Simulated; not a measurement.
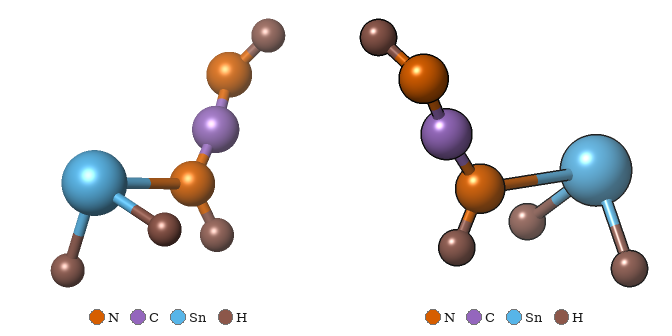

Two views of one molecule.

**Give the formula.**

CH4N2Sn, 8 atoms: 1 carbon, 4 hydrogen, 2 nitrogen and 1 tin.

**Give the symmetry (Schoenflies symbol).**

C1.

**How many bonds of each kind are drawn?**

2 C–N, 2 N–H, 2 Sn–H, 1 N–Sn. Sticks follow a distance rule.

**How many atoms are distinct by symmetry?**

8: 1 N, 1 C, 1 N, 1 Sn, 1 H, 1 H, 1 H, 1 H.

More results for the same structure follow; atom numbers are the same in all pictures, views and colours differ. The geometry was computed by an optimisation with PBE0-D4/def2-TZVP.

### Charges

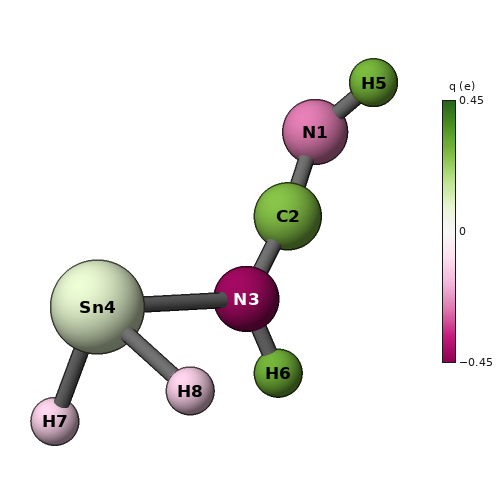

Atoms are coloured by their Mulliken charges. Properties computed with RKS PBE0-D4/def2-TZVP, core potentials on Sn.

List the Mulliken charges.

| atom | value (e) |
| --- | --- |
| N1 | −0.26 |
| C2 | 0.26 |
| N3 | −0.42 |
| Sn4 | 0.09 |
| H5 | 0.28 |
| H6 | 0.29 |
| H7 | −0.13 |
| H8 | −0.13 |

### Electronic properties

Method: RKS PBE-D4/def2-TZVPP, core potentials on Sn.

**What is the dispersion correction?**

−15.2 kJ/mol.

**Give the dipole moment at this level.**

4.50 D.

**Give the HOMO–LUMO gap at this level.**

2.68 eV.

**Give the HOMO energy (Kohn–Sham orbital) at this level.**

−4.84 eV.

### Vibrations

Harmonic vibrations computed with RKS PBE0-D4/def2-TZVP, core potentials on Sn at a stationary point of the same level.

**List the wavenumbers.**

18 modes: 51, 79, 215, 223, 487, 490, 540, 594, 742, 778, 842, 1033, 1314, 1687, 1695, 2271, 3600, 3633 cm⁻¹.

Mulliken values depend strongly on the basis set and can even reverse the polarity of a bond.

Run times: 3 timed runs behind this (inputs of 8 atoms) needed 1.4 s to 2.3 min of wall time each, on 2 threads of Arm Neoverse V1. Of these: PBE-D4/def2-TZVPP single point, 3 s; PBE0-D4/def2-TZVP vibrational analysis, 2.3 min. Launch command: `dft run in.yaml --threads 2 --pin off --events-out ev --progress --plain --max-ram 4352MiB`. The times give a sense of scale, and aren't a controlled comparison. The hosts were shared, and the program was a development build.
